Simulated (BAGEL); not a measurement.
# CH2F2 (difluoromethane): levels of theory compared

Wanted: a comparison of 6 runs (HF/STO-3G, HF/def2-SVP, B3LYP/6-31G*, PBE0/def2-SVP, B3LYP/6-31+G*) of CH2F2 (difluoromethane). 

Program for the calculation: BAGEL 1.2.2.

4 further runs of the same task are left out: 2 that didn't finish, 2 set aside as unsound or not needed.

## (1) The structure to begin with

CH2F2 has 5 atoms, charge 0, and is taken as a singlet. SMILES: `FCF`. Geometry: relaxed at PBE0-D4/def2-TZVP.

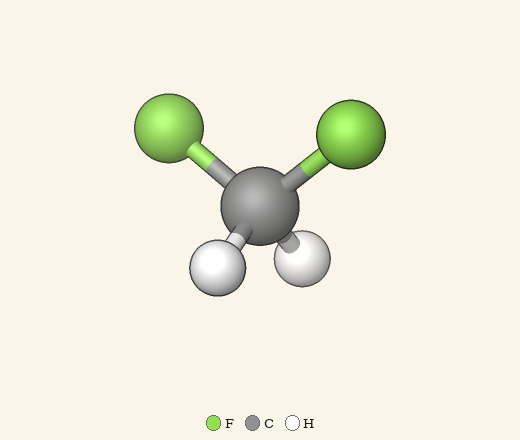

Viewed from a chosen angle; fluorine green, carbon grey, hydrogen white.

## (2) A single-point energy at HF/STO-3G (run 1)

Input file hf.json:

```json
{ "bagel" : [

{
  "title" : "molecule",
  "basis" : "sto-3g",
  "df_basis" : "qzvpp-jkfit",
  "geometry" : [
    { "atom" : "F", "xyz" : [ -2.02824305,  0.36131564,  1.31959575 ] },
    { "atom" : "C", "xyz" : [  0.01908623, -0.03193637, -0.15552446 ] },
    { "atom" : "F", "xyz" : [  2.06074634, -0.33863892,  1.34775267 ] },
    { "atom" : "H", "xyz" : [ -0.26966392, -1.76292550, -1.24627438 ] },
    { "atom" : "H", "xyz" : [  0.31237173,  1.63310132, -1.34378425 ] }
  ]
},
{ "title" : "hf", "df" : "false" },
{ "title" : "print", "file" : "orbitals.molden", "orbitals" : "true" }

]}
```

The run is started by

```
$ BAGEL_NUM_THREADS=1 BAGEL hf.json > hf.out
```

Output:

```text
* using 1 threads per process

  ===============================================================
  ===============================================================

  *** Geometry ***

  { "atom" : "F", "xyz" : [     -2.028243,      0.361316,      1.319596 ] },
  { "atom" : "C", "xyz" : [      0.019086,     -0.031936,     -0.155524 ] },
  { "atom" : "F", "xyz" : [      2.060746,     -0.338639,      1.347753 ] },
  { "atom" : "H", "xyz" : [     -0.269664,     -1.762925,     -1.246274 ] },
  { "atom" : "H", "xyz" : [      0.312372,      1.633101,     -1.343784 ] },

  Number of auxiliary basis functions:      265

  Since a DF basis is specified, we compute 2- and 3-index integrals:
    o Being stored without compression. Storage requirement is 0.001 GB

  Number of basis functions:       17
  Number of electrons      :       26

    * METHOD: MOLECULE                             0.04

  *** RHF ***

  === Nuclear Repulsion ===
    77.4682105578

      * DIIS with orbital gradients will be used.

  === RHF iteration (sto-3g) ===
      0       -234.50458308          0.03937446           0.01
      1       -234.61809024          0.00780292           0.01
      2       -234.62410609          0.00206742           0.01
      3       -234.62458568          0.00027474           0.01
      4       -234.62460059          0.00005914           0.01
      5       -234.62460129          0.00000942           0.01
      6       -234.62460130          0.00000288           0.01
      7       -234.62460131          0.00000046           0.01
      8       -234.62460131          0.00000008           0.01
      9       -234.62460131          0.00000003           0.01
     10       -234.62460131          0.00000001           0.01
    * SCF iteration converged.

    * Permanent dipole moment:
           (   -0.000934,     0.014481,     0.497757) a.u.

    * METHOD: HF                                   0.13

    * METHOD: PRINT                                0.00

  ===============================================================
```

Wall time 0.3 s (1 thread of Arm Neoverse V1, shared host).

## (3) The energy at HF/def2-SVP (run 2)

Input file input.json:

```json
{ "bagel": [

{
  "title": "molecule",
  "basis": "svp",
  "df_basis": "qzvpp-jkfit",
  "angstrom": false,
  "geometry": [
    { "atom": "F", "xyz": [ -2.02824305,  0.36131564,  1.31959575 ] },
    { "atom": "C", "xyz": [  0.01908623, -0.03193637, -0.15552446 ] },
    { "atom": "F", "xyz": [  2.06074634, -0.33863892,  1.34775267 ] },
    { "atom": "H", "xyz": [ -0.26966392, -1.76292550, -1.24627438 ] },
    { "atom": "H", "xyz": [  0.31237173,  1.63310132, -1.34378425 ] }
  ]
},
{ "title": "hf", "df": false },
{ "title": "print", "file": "orbitals.molden", "orbitals": true }

]}
```

The run is started by

```
$ BAGEL_NUM_THREADS=1 BAGEL input.json > input.out
```

Output:

```text
* using 1 threads per process

  ===============================================================
  ===============================================================

  *** Geometry ***

  { "atom" : "F", "xyz" : [     -2.028243,      0.361316,      1.319596 ] },
  { "atom" : "C", "xyz" : [      0.019086,     -0.031936,     -0.155524 ] },
  { "atom" : "F", "xyz" : [      2.060746,     -0.338639,      1.347753 ] },
  { "atom" : "H", "xyz" : [     -0.269664,     -1.762925,     -1.246274 ] },
  { "atom" : "H", "xyz" : [      0.312372,      1.633101,     -1.343784 ] },

  Number of auxiliary basis functions:      265

  Since a DF basis is specified, we compute 2- and 3-index integrals:
    o Being stored without compression. Storage requirement is 0.006 GB

  Number of basis functions:       52
  Number of electrons      :       26

    * METHOD: MOLECULE                             0.06

  *** RHF ***

  === Nuclear Repulsion ===
    77.4682105578

      * DIIS with orbital gradients will be used.

  === RHF iteration (svp) ===
      0       -233.10706269          0.03895406           0.07
      1       -237.51742763          0.02993045           0.07
      2       -237.69618387          0.00705487           0.06
      3       -237.70932357          0.00223728           0.06
      4       -237.71055400          0.00060753           0.06
      5       -237.71066401          0.00015713           0.06
      6       -237.71067227          0.00005512           0.06
      7       -237.71067315          0.00001887           0.06
      8       -237.71067328          0.00000542           0.06
      9       -237.71067329          0.00000214           0.06
     10       -237.71067329          0.00000072           0.06
     11       -237.71067329          0.00000024           0.06
     12       -237.71067329          0.00000010           0.06
     13       -237.71067329          0.00000003           0.06
     14       -237.71067329          0.00000001           0.05
     15       -237.71067329          0.00000000           0.05
    * SCF iteration converged.

    * Permanent dipole moment:
           (   -0.001677,     0.025944,     0.891869) a.u.

    * METHOD: HF                                   1.04

    * METHOD: PRINT                                0.01

  ===============================================================
```

Wall time 1.2 s (1 thread of Arm Neoverse V1, shared host).

Runs 3 to 5 aren't shown in full; the table further down has their settings and results.

## (4) Energy and forces at B3LYP/6-31+G(d) (density fitting with qzvpp-jkfit, spherical functions) (run 6)

Input file input.json:

```json
{ "bagel" : [

{
  "title" : "molecule",
  "basis" : "6-31+gs.json",
  "df_basis" : "qzvpp-jkfit",
  "angstrom" : true,
  "geometry" : [
    { "atom" : "F", "xyz" : [      -1.073300,       0.191200,       0.698300 ] },
    { "atom" : "C", "xyz" : [       0.010100,      -0.016900,      -0.082300 ] },
    { "atom" : "F", "xyz" : [       1.090500,      -0.179200,       0.713200 ] },
    { "atom" : "H", "xyz" : [      -0.142700,      -0.932900,      -0.659500 ] },
    { "atom" : "H", "xyz" : [       0.165300,       0.864200,      -0.711100 ] }
  ]
},

{
  "title" : "force",
  "method" : [
    { "title" : "ks", "xc_func" : "b3lyp" }
  ]
}

]}
```

The basis set 6-31+G* is read from a file made from the Basis Set Exchange's data (not shown).

The run is started by

```
$ BAGEL_NUM_THREADS=1 BAGEL input.json > input.out
```

Output:

```text
* using 1 threads per process

  ===============================================================
  ===============================================================

  *** Geometry ***

  { "atom" : "F", "xyz" : [     -2.028243,      0.361316,      1.319596 ] },
  { "atom" : "C", "xyz" : [      0.019086,     -0.031936,     -0.155524 ] },
  { "atom" : "F", "xyz" : [      2.060746,     -0.338639,      1.347753 ] },
  { "atom" : "H", "xyz" : [     -0.269664,     -1.762926,     -1.246274 ] },
  { "atom" : "H", "xyz" : [      0.312372,      1.633101,     -1.343784 ] },

  Number of auxiliary basis functions:      265

  Since a DF basis is specified, we compute 2- and 3-index integrals:
    o Being stored without compression. Storage requirement is 0.007 GB

  Number of basis functions:       58
  Number of electrons      :       26

    * METHOD: MOLECULE                             0.06

  The gradients will be computed analytically.

  *** Kohn-Sham DFT ***

    * Removing 7492 points whose weight is below 1.00e-10
    * Grid points: 67038

  === Nuclear Repulsion ===
    77.4682105308

       - DIIS with orbital gradients will be used.

  === KS iteration (b3lyp / 6-31+gs.json) ===
      0       -220.17131554          0.16348628           0.12
      1       -197.06969094          0.25483050           0.10
      2       -222.27746963          0.18468052           0.09
      3       -238.61915312          0.03518712           0.09
      4       -238.85611895          0.02831762           0.09
      5       -238.99503872          0.00331381           0.09
      6       -238.99611474          0.00170897           0.09
      7       -238.99662921          0.00031676           0.09
      8       -238.99664601          0.00002746           0.09
      9       -238.99664611          0.00000851           0.09
     10       -238.99664611          0.00000689           0.09
     11       -238.99664612          0.00000078           0.09
     12       -238.99664612          0.00000029           0.09
     13       -238.99664612          0.00000008           0.09
     14       -238.99664612          0.00000001           0.09
     15       -238.99664612          0.00000000           0.09
    * SCF iteration converged.

    * Permanent dipole moment:
           (   -0.001515,     0.023462,     0.806637) a.u.

  * Nuclear energy gradient

    o Atom   0
        x          0.0123888085
        y         -0.0023439299
        z         -0.0079886750
    o Atom   1
        x         -0.0000531394
        y          0.0003959923
        z          0.0159954121
    o Atom   2
        x         -0.0123559955
        y          0.0018901865
        z         -0.0081584201
    o Atom   3
        x          0.0001256433
        y          0.0007159384
        z          0.0000780130
    o Atom   4
        x         -0.0001063393
        y         -0.0006495693
        z          0.0000825772
  * Gradient computed with                              1.36

    * METHOD: FORCE                                3.09

  ===============================================================
```

Run time: 3.3 s. Hardware: 1 thread of Arm Neoverse V1, shared host; peak memory 0.45 GiB.

## (5) Overview of the runs

| run | level | integral approximation | Cartesian functions | energy (Eh) | dipole moment (D) | HOMO energy (eV) | LUMO energy (eV) | wall time |
| --- | --- | --- | --- | --- | --- | --- | --- | --- |
| 1 | HF/STO-3G | none | no | -234.624601 | 1.27 | -11.10 | 16.11 | 0.3 s |
| 2 | HF/def2-SVP | none | no | -237.710673 | 2.27 | -14.55 | 5.15 | 1.2 s |
| 3 | B3LYP/6-31G* (density fitting with qzvpp-jkfit, spherical functions) | qzvpp-jkfit | no | -238.970248 | 1.69 | -9.15 | 2.94 | 1.7 s |
| 4 | B3LYP/6-31G* (density fitting with qzvpp-jkfit, Cartesian functions) | qzvpp-jkfit | yes | -238.973015 | 1.69 | -9.16 | 2.94 | 1.6 s |
| 5 | PBE0/def2-SVP (density fitting with qzvpp-jkfit) | qzvpp-jkfit | no | -238.561519 | 1.86 | – | – | 2.8 s |
| 6 | B3LYP/6-31+G* (density fitting with qzvpp-jkfit, spherical functions) | qzvpp-jkfit | no | -238.996646 | 2.05 | – | – | 3.3 s |

## (6) Results

| quantity | value |
| --- | --- |
| run 6: total energy | -238.99665 Eh |
| run 6: dipole moment | 2.05 D |
| run 6: largest force on an atom | 0.823 eV/Å |

In words: The dipole moment (its size) runs from 1.27 D (HF/STO-3G) to 2.27 D (HF/def2-SVP). Over runs 1, 2, 3, 4 the HOMO–LUMO gap runs from 12.09 eV (B3LYP/6-31G*) to 27.21 eV (HF/STO-3G). The two ends differ in method and basis. Totals of different functionals can't be ranked against each other. In run 1 the basis is minimal, so the values are rough. All runs together took 11 s, the longest 3.3 s.
